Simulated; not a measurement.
## Electronic structure of CH7N3Si (SMILES NC1(N)N[SiH2]1) in real space

Input file:

```
crystal:
  periodic: [false, false, false]
  atoms:
    - { symbol: "N", position_ang: [-0.6265, 1.3988, -0.2036] }
    - { symbol: C, position_ang: [-0.0484, 0.2366, 0.2227] }
    - { symbol: "N", position_ang: [1.1248, 0.5263, 0.9301] }
    - { symbol: "N", position_ang: [0.3095, -0.6018, -0.8656] }
    - { symbol: Si, position_ang: [-0.8669, -1.4513, 0.1087] }
    - { symbol: H, position_ang: [-0.0003, 1.9867, -0.7678] }
    - { symbol: H, position_ang: [-0.8038, 2.0336, 0.6074] }
    - { symbol: H, position_ang: [0.99928, 1.26078, 1.64855] }
    - { symbol: H, position_ang: [1.36229, -0.24098, 1.54722] }
    - { symbol: H, position_ang: [-0.2815, -0.2828, -1.6491] }
    - { symbol: H, position_ang: [-2.0322, -1.6858, -0.7532] }
    - { symbol: H, position_ang: [-0.1024, -2.6008, 0.6785] }
basis:
  gaussian: { orbitals: def2-SVP }
hamiltonian:
  xc: b3lyp
  dispersion: d4
relax:
  f_tol: 0.015
  max_steps: 40
output:
  orbitals: {}
```

Run with:

```sh
dft run input.yaml --threads 2 --pin off --max-ram 3072MiB --backend cpu --events-out ev --progress --plain --runs-dir out
```

The fields are those of the relaxed geometry.

The calculation used RKS B3LYP-D4/def2-SVP.

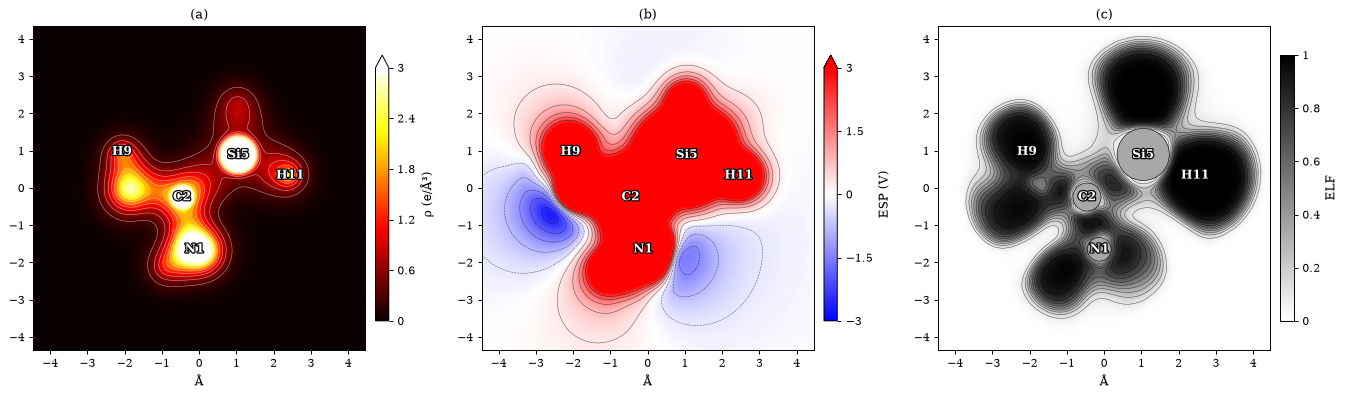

Figure 1. (a) total electron density; (b) electrostatic potential; (c) electron localisation function on the plane of atoms N1, C2 and Si5. Grey discs cover the atomic cores in the ELF map.

> What does the map show?

- The section cuts through N, C, Si and H sites.
- C–N (1.44 Å): ρ at the midpoint is about 2 e/Å³; the ELF peaks at about 0.95 between the atoms: localised, covalent bonding.
- C–Si (1.89 Å): the density is about 0.82 e/Å³ at the midpoint; the ELF peaks at about 0.80 between the atoms; localised, covalent bonding.
- Si–H (1.49 Å): ρ at the midpoint is about 0.77 e/Å³; the ELF climbs to about 1 towards the hydrogen, as it does in any bond to H.
- The ELF also peaks beside N1 and N3, away from the bonds: lone-pair regions.
- In this plane, outside the dense part of the molecule, the potential is most negative (−2.6 V) near N3, which lies off the plane.

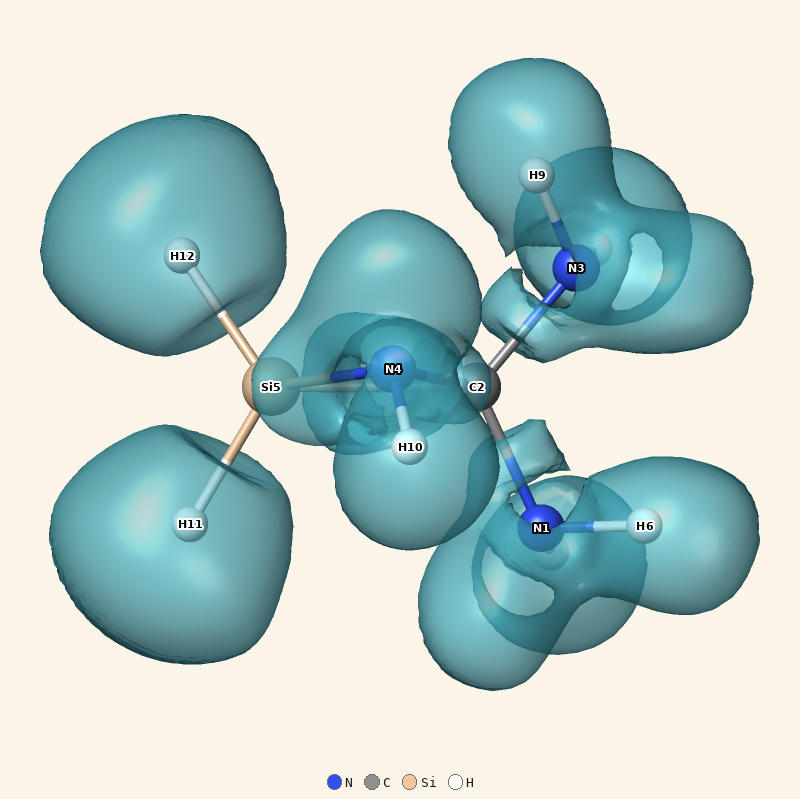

Figure 2. Isosurface of the ELF at 0.75 (cyan), seen across its widest extent. Core shells and regions of very low density are left out.

> Identify the bonds, lone pairs and shells in this picture.

At this value the surface marks out two regions around hydrogen nuclei, one region on Si in which the atom's valence shell and bonds are merged and three joined regions spread over several atoms (H, N), in which their bonds and any lone pairs are merged. Profiles from the grid: Si–N (1.76 Å): the ELF peaks at about 0.85 between the atoms: a shared but strongly polarised pair.

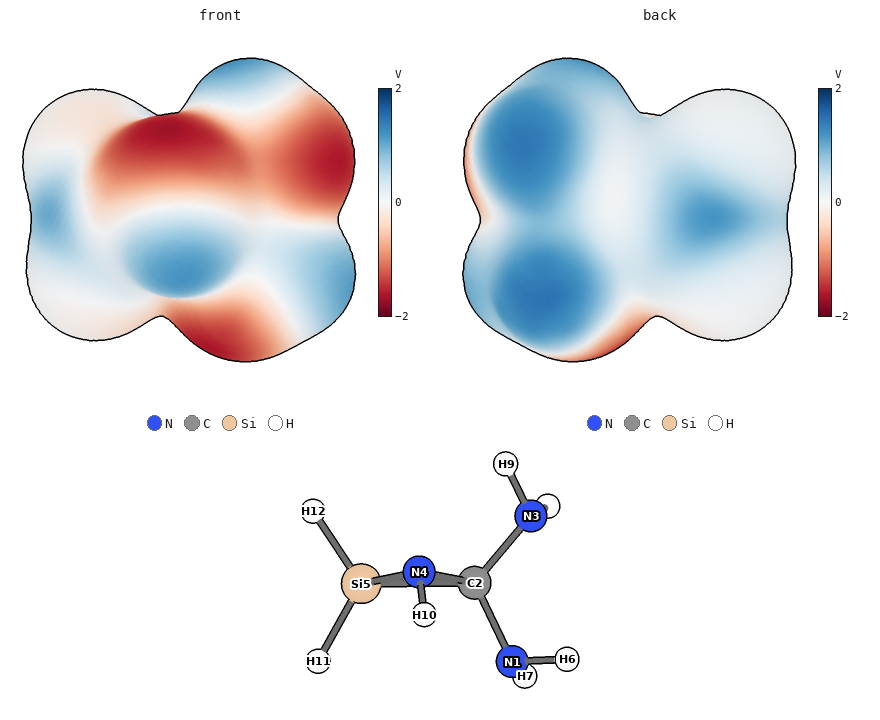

Figure 3. The electrostatic potential painted on the density surface at 0.002 e/bohr³, seen from the front and from behind; red is negative and blue positive. The bare structure is drawn below in the same view.

> Where is the surface potential most negative and most positive?

The most negative region (about −1.6 V) lies over N1, N3 and N4, the most positive (about +1.4 V) over H7 and H8.

The B3LYP-D4/def2-SVP relaxation behind this (12 atoms in its input) took 60 s of wall time on 2 threads of Arm Neoverse N1, with a peak memory of 0.24 GiB. The host was shared, and the program was a development build.
